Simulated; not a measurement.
BH$_{2}$Br and related structures: several calculations on one system

### Relaxation

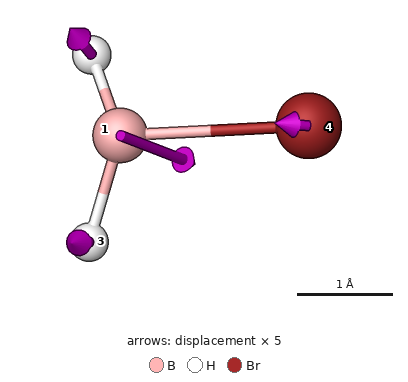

This is a relaxation of BH$_{2}$Br. The starting structure is drawn; purple arrows show the displacements, 5 times their true length. The two geometries are superimposed by the best rigid fit.

A ball-and-stick model, seen at a tilt.

It is one of the separated products of a reaction.

Level of theory: RKS PBE0-D4/def2-TZVP. (force threshold 0.005 eV/Å; at most 200 steps)

Question: Which element moves most?

Answer: Boron: up to 0.29 Å, against 0.12 Å for hydrogen.

Question: What did the optimiser do to the structure, and how much energy did it gain?

Answer: The energy falls by 18.1 kcal/mol in 5 geometry steps. Largest force component: 3.3 eV/Å at the start, 0.00046 eV/Å at the end. The B atom moves most after the best rigid fit: 0.29 Å. Largest moves by element: B 0.29 Å, H 0.12 Å, Br 0.08 Å. Among the contacts that change: B–Br 2.030 → 1.891 Å, B–H 1.203 → 1.189 Å. Among the angles between lasting bonds that change: H–B–H 115.9° → 124.4°, H–B–Br 110.1° → 117.8°, H–B–Br 111.1° → 117.8°.

### Relaxation

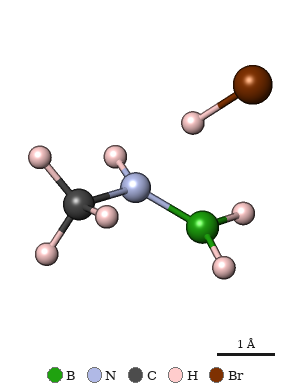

Starting structure of CH7BBrN (started from a transition state, displaced along its imaginary mode). The picture is a ball-and-stick view, seen at a tilt.

All numbers below come from RKS PBE0-D4/def2-TZVP.

The input:
```yaml
crystal:
  periodic: [false, false, false]
  atoms:
    - {symbol: B, position_ang: [-0.998440, 0.572616, 0.662665]}
    - {symbol: N, position_ang: [0.110439, -0.237239, 0.505340]}
    - {symbol: C, position_ang: [0.273585, -1.200748, -0.576092]}
    - {symbol: H, position_ang: [-1.100192, 1.260411, 1.647945]}
    - {symbol: H, position_ang: [-1.762398, 0.710789, -0.261307]}
    - {symbol: H, position_ang: [0.804364, 1.187489, -0.088042]}
    - {symbol: Br, position_ang: [1.045546, 2.466037, -0.616926]}
    - {symbol: H, position_ang: [0.714627, -0.413186, 1.309754]}
    - {symbol: H, position_ang: [-0.074552, -0.759958, -1.512812]}
    - {symbol: H, position_ang: [1.315606, -1.502285, -0.714797]}
    - {symbol: H, position_ang: [-0.328685, -2.084026, -0.355627]}
basis:
  gaussian: {orbitals: def2-TZVP}
hamiltonian: {xc: pbe0, dispersion: d4}
relax: {f_tol: 0.005, max_steps: 200}
```

Launched with:
```bash
dft run in.yaml --threads 8 --pin off --events-out ev --progress --plain --max-ram 19148MiB
```

> What does the optimiser find from here?

The largest move after the best rigid fit is that of Br7, 1.00 Å. Largest moves by element: Br 1.00 Å, H 0.66 Å, B 0.25 Å, N 0.20 Å, C 0.08 Å. Some distances before and after: B1–Br7 3.066 → 3.986 Å, H6–Br7 1.404 → 1.437 Å, N2–H8 1.021 → 1.010 Å, B1–H4 1.206 → 1.195 Å. Among the angles between lasting bonds that change: B1–N2–C3 124.2° → 126.8°, N2–C3–H11 108.9° → 111.2°, H4–B1–H5 120.5° → 122.7°. Among other motions, groups turn about N2–C3 by about 30°. After 15 accepted moves (16 points after the start) the energy has fallen by 8.60 kcal/mol. The largest force component goes from 1.8 to 0.0033 eV/Å. The line search rejected the trial step at point 6 of the run, counted from 0.

Step by step:

```csv
step,"E − E(0), kcal/mol","largest force component, eV/Å",note
0,0.00,1.8366,
1,-5.14,0.4391,
2,-6.54,0.6129,
3,-7.30,0.5505,
4,-7.86,0.0966,
5,-8.30,0.1054,
6,-8.25,0.2568,rejected
7,-8.46,0.1663,
8,-8.54,0.0657,
9,-8.56,0.1301,
10,-8.58,0.0431,
11,-8.59,0.0544,
12,-8.60,0.0269,
13,-8.60,0.0145,
14,-8.60,0.0075,
15,-8.60,0.0053,
16,-8.60,0.0033,
```

Final geometry:

```xyz
11

B    -1.2346    0.4938    0.7069
N    -0.0860   -0.2723    0.5453
C     0.2282   -1.1400   -0.5719
H    -1.3713    1.1109    1.7215
H    -2.0340    0.5262   -0.1826
H     0.9922    1.4478   -0.1791
Br    2.0244    2.2748   -0.7402
H     0.5681   -0.3427    1.3114
H    -0.5213   -0.9995   -1.3499
H     1.2113   -0.9083   -0.9914
H     0.2229   -2.1909   -0.2700
```

The end point in the same view:

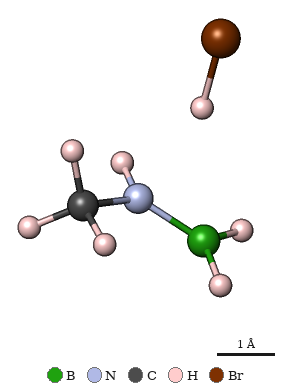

### Reaction

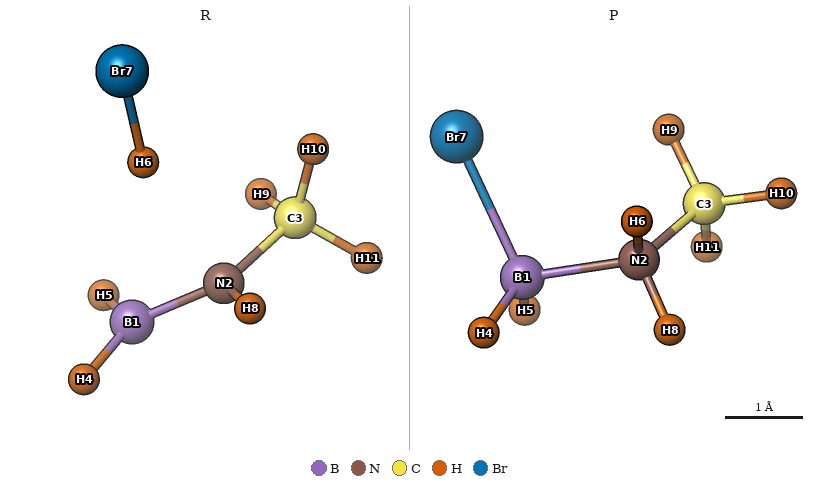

Reactant (R) and product (P) of one elementary step of CH7BBrN. Style: ball-and-stick. Shown at a tilt.

Stationary points at PBE0-D4/def2-TZVP, single-point energies with CCSD(T)/CBS, BLYP-D4, CCSD(T), PBE-D4 (def2-TZVPP where no basis is named). The energies are electronic, without zero-point or thermal terms, and both ends are the minima reached downhill from the saddle, with any fragments still in contact. CCSD(T)/CBS stands for a frozen-core estimate: MP2 correlation extrapolated from def2-TZVPP and def2-QZVPP, CCSD(T) minus MP2 from the smaller set.

R:
```xyz
11

B    -1.2359    0.4980    0.7018
N    -0.0890   -0.2719    0.5450
C     0.2269   -1.1409   -0.5706
H    -1.3746    1.1159    1.7156
H    -2.0316    0.5326   -0.1909
H     0.9975    1.4446   -0.1756
Br    2.0346    2.2681   -0.7329
H     0.5617   -0.3440    1.3138
H    -0.5191   -0.9983   -1.3516
H     1.2124   -0.9126   -0.9863
H     0.2170   -2.1917   -0.2683
```

P:
```xyz
11

B    -0.7629    1.0056    0.4411
N     0.3726   -0.1352    0.4931
C     0.4030   -1.0530   -0.6599
H    -0.7356    1.5668    1.5046
H    -1.8001    0.4664    0.1581
H     1.2705    0.3369    0.5793
Br   -0.1731    2.2725   -1.0315
H     0.2329   -0.6617    1.3522
H     0.5408   -0.4565   -1.5596
H     1.2093   -1.7804   -0.5603
H    -0.5576   -1.5615   -0.7171
```

**What is the transition state like, and how high is the barrier?**

Counted by bonded pieces, R holds CH₆BN + HBr and P holds CH₇BBrN. From R over the saddle to P, bonds form: B1–Br7 (3.99 → 2.87 → 2.03 Å), N2–H6 (2.16 → 1.29 → 1.02 Å). A bond breaks: H6–Br7 (1.44 → 1.70 → 2.90 Å). The saddle has one imaginary mode, 930i cm⁻¹. With CCSD(T)/CBS the barrier is 0.62 eV from R and 1.40 eV from P, and P lies 0.77 eV below R.

```
      level  barrier from R (eV)  barrier from P (eV)  P less R (eV)
CCSD(T)/CBS                 0.62                 1.40          −0.77
    BLYP-D4                 0.58                 1.09          −0.51
    CCSD(T)                 0.67                 1.42          −0.75
     PBE-D4                 0.48                 1.20          −0.72
```

Against CCSD(T)/CBS, BLYP-D4 comes closest on the barrier from R (−0.05 eV) and PBE-D4 misses most (−0.14 eV).

Saddle geometry:

```xyz
11

B    -0.9677    0.7035    0.6102
N     0.2157   -0.1577    0.4518
C     0.2857   -1.1870   -0.5849
H    -1.1065    1.2609    1.6497
H    -1.7700    0.7080   -0.2660
H     0.7980    0.9004   -0.0011
Br    0.9295    2.4933   -0.5904
H     0.7033   -0.4053    1.3038
H    -0.0780   -0.7580   -1.5181
H     1.3181   -1.5066   -0.7273
H    -0.3281   -2.0516   -0.3277
```

The saddle point in the same view, with dashed sticks for the bonds that form or break:

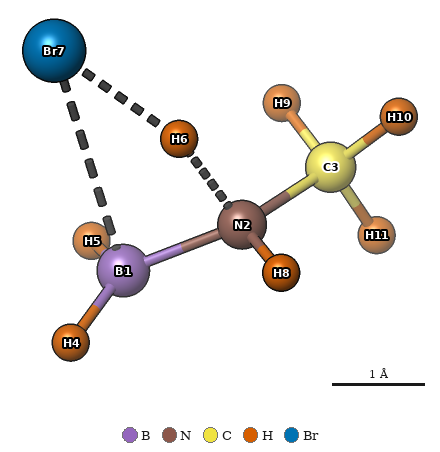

### Reaction

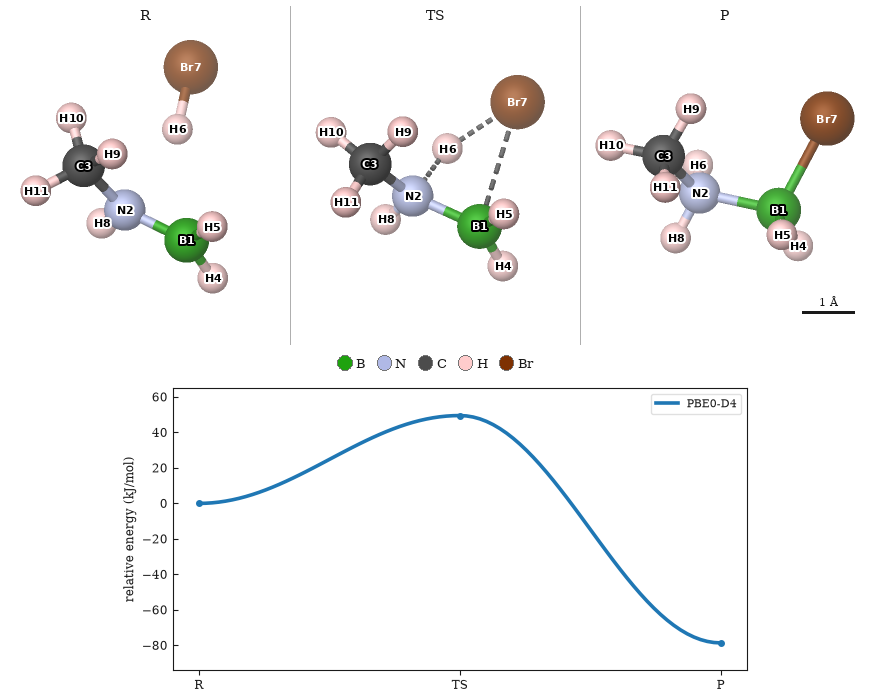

A reaction step of CH$_{7}$BBrN, with its energy diagram. Style: ball-and-stick. Shown from a free direction. Dashed sticks mark bonds that form or break.

Stationary points at PBE0-D4/def2-TZVP, single-point energies with PBE0-D4 (def2-TZVPP where no basis is named). The energies are electronic, without zero-point or thermal terms, and both ends are the minima reached downhill from the saddle, with any fragments still in contact.

Question: What happens, and what does it cost?

Answer: Counted by bonded pieces, R holds CH₆BN + HBr and P holds CH₇BBrN. From R over the saddle to P, bonds form: B1–Br7 (3.99 → 2.87 → 2.03 Å), N2–H6 (2.16 → 1.29 → 1.02 Å). A bond breaks: H6–Br7 (1.44 → 1.70 → 2.90 Å). The saddle has one imaginary mode, 930i cm⁻¹. With PBE0-D4 the barrier is 49.5 kJ/mol from R and 128.1 kJ/mol from P, and P lies 78.6 kJ/mol below R.

### Path

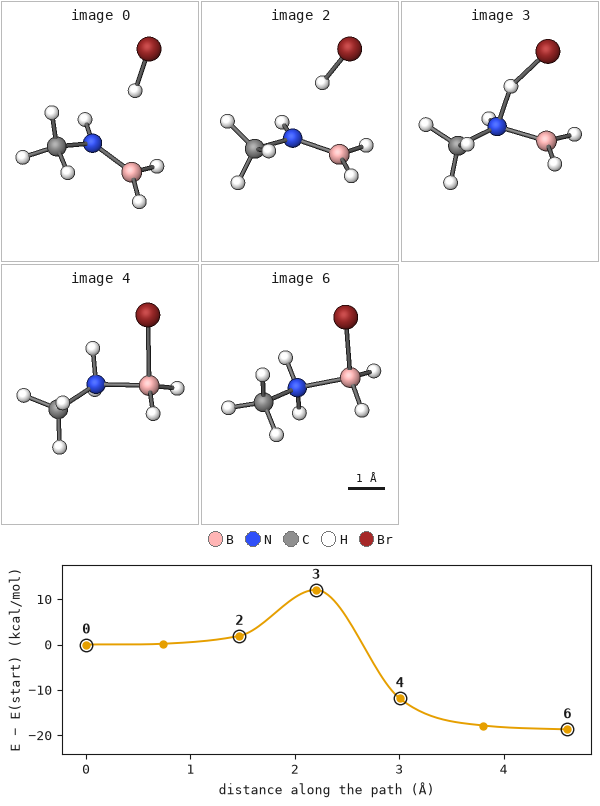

A nudged-elastic-band calculation for CH7BBrN. Images are numbered from 0 (start) to 6 (end). The picture is a ball-and-stick view, seen at a tilt.

Level of theory: RKS PBE0-D4/def2-SVP. Set-up: 5 movable images; climbing image.

Q: Read off the barrier and say what moves.

A: The highest point, image 3, lies 12.1 kcal/mol above the start and 30.7 kcal/mol above the end; the end is at −18.7 kcal/mol relative to the start. Breaking: Br–H (1.44 → 2.90 Å). Forming: B–Br (3.99 → 2.03 Å), H–N (2.16 → 1.02 Å). The band converged in 11 iterations. The largest component of the band force went from 3.8 to 0.016 eV/Å. The climbing image converged on the top of the path. The largest force component is 0.31 eV/Å at the start and 0.33 eV/Å at the end; unless such forces sit on atoms held in place, that end is no minimum, and the barrier measured from it can be far off.

The run took 74 s on 8 threads of Arm Neoverse V1, on a shared host.
